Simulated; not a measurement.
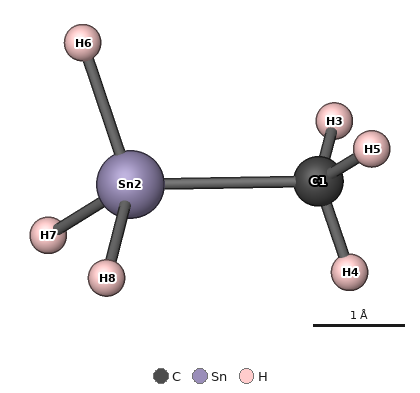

The structure as given in the input (ball-and-stick view, seen at a tilt; atoms are numbered from 1 in the order of the input). Sticks mark near contacts.

Run report: CH6Sn, single-point calculation

The run: single-point calculation of CH6Sn. Method and program: PBE/def2-TZVP, RKS, core potentials def2-TZVP.

The geometry was optimised with wB97X-V/def2-SVP.

## Log
```
Functional definition: PBE
  name "PBE"
  parameter kappa = 0.804
  parameter beta = 0.06672455060314922
  exchange = pbe_x(kappa = kappa, mu = beta*pi^2/3)
  correlation = pbe_c(beta = beta)
832 factors; their error is unknown
mean field evaluation 1: about -6954.8072 eV, gradient 6.3e1 eV
mean field evaluation 2: about -6937.7976 eV, gradient 8.9e1 eV
mean field evaluation 4: about -6964.0912 eV, gradient 5.5e0 eV
mean field evaluation 8: about -6964.1316 eV, gradient 2.8e-1 eV
mean field evaluation 16: about -6964.1318 eV, gradient 2.7e-5 eV
mean field -6964.13175994 eV, -255.9271217197 hartree, gradient 2.7e-5 eV, S^2 0.000000; 0 other end points of the search recorded, 0 dependent functions left out
reference -6964.13181088 eV, -255.9271235917 hartree; 17, 17 occupied and 100, 100 virtual orbitals, 832 factors
Total energy: -6964.13181088 eV, -255.9271235917 hartree
```

This output came from the following input.

## Input
```yaml
crystal:
  periodic: [false, false, false]
  atoms:
    - {symbol: C, position_ang: [1.093644, 0.367127, -0.110511]}
    - {symbol: Sn, position_ang: [-0.926427, -0.331519, 0.082741]}
    - {symbol: H, position_ang: [1.307485, 0.630501, -1.157831]}
    - {symbol: H, position_ang: [1.799908, -0.415335, 0.207171]}
    - {symbol: H, position_ang: [1.250553, 1.258681, 0.515977]}
    - {symbol: H, position_ang: [-2.017931, 0.887047, -0.417065]}
    - {symbol: H, position_ang: [-1.161778, -1.719358, -0.889156]}
    - {symbol: H, position_ang: [-1.253354, -0.734246, 1.712774]}
basis:
  gaussian:
    orbitals: def2-TZVP
hamiltonian:
  xc: {name: PBE}
```

Run as:
```bash
dft run run.yaml --threads 1 --pin off --max-ram 3480MiB --events-out events.jsonl --progress --plain --runs-dir runs
```

## Key numbers

```json
{"quantity": "outcome", "value": "converged"}
{"quantity": "total energy", "value": "−255.927124 hartree"}
{"quantity": "basis functions", "value": "117"}
{"quantity": "SCF solution under orbital rotations", "value": "stable"}
{"quantity": "hardware", "value": "1 thread of Arm Neoverse N1, 24 GiB of memory available, shared host"}
{"quantity": "wall time", "value": "3 s"}
{"quantity": "peak memory", "value": "0.12 GiB"}
```
